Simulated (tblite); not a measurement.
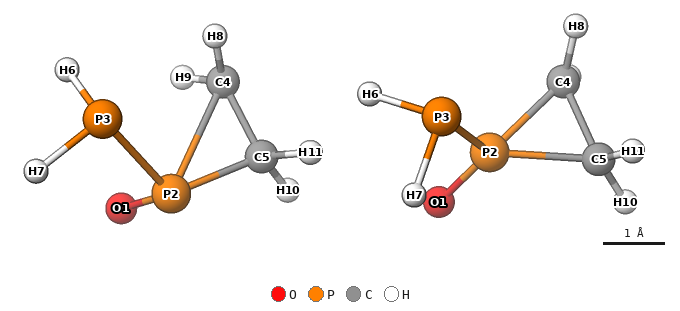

Two geometries of C2H6OP2, drawn at one scale. One is the start of a relaxation, the other its converged end. The picture is a ball-and-stick view, seen at a tilt.

All numbers below come from GFN2-xTB geometry optimisation, gas phase in tblite 0.8.0. 

Which of the two is the end point?

Answer. The right one is the relaxed one. The energy falls by 1.391 eV in 89 geometry steps. P2 moves most after the best rigid fit: 0.90 Å. Largest moves by element: P 0.90 Å, H 0.88 Å, O 0.40 Å, C 0.16 Å. Near-neighbour distances that change, for instance: P2–C4 2.251 → 1.812 Å, C4–C5 1.438 → 1.554 Å, P2–C5 1.729 → 1.812 Å, O1–P2 1.515 → 1.474 Å. Among the angles between lasting bonds that change: O1–P2–C4 90.0° → 122.5°, P2–C5–C4 90.1° → 64.6°, P3–P2–C4 89.5° → 112.5°. The run took 0.37 s on 1 thread of Arm Neoverse V2, with other jobs on the host.
